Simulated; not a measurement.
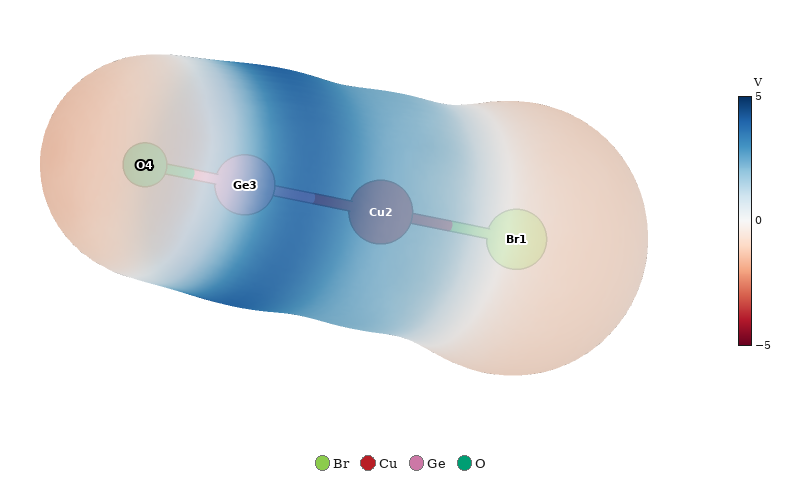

BrCuGeO (SMILES [O]=[Ge+][Cu-][Br]). The electrostatic potential painted on the density surface at 0.004 e/bohr³, seen at a tilt; red is negative and blue positive.

Geometry: r2SCAN-D4/def2-SVP.

These are results of an electronic-structure code, isolated molecule in a Gaussian basis; Kohn-Sham density functional theory, functional PBE0, not measurements.

Question: Describe the electrostatic potential map.

Answer: The most negative region (about −1.3 V) lies over O4, the most positive (about +3.9 V) over Ge3. O4 is a likely acceptor of a hydrogen bond.

The run behind this (4 atoms in its input) needed 17 s of wall time on one thread of Intel Xeon Platinum 8375C (Ice Lake). The host was shared, and the program was a development build.
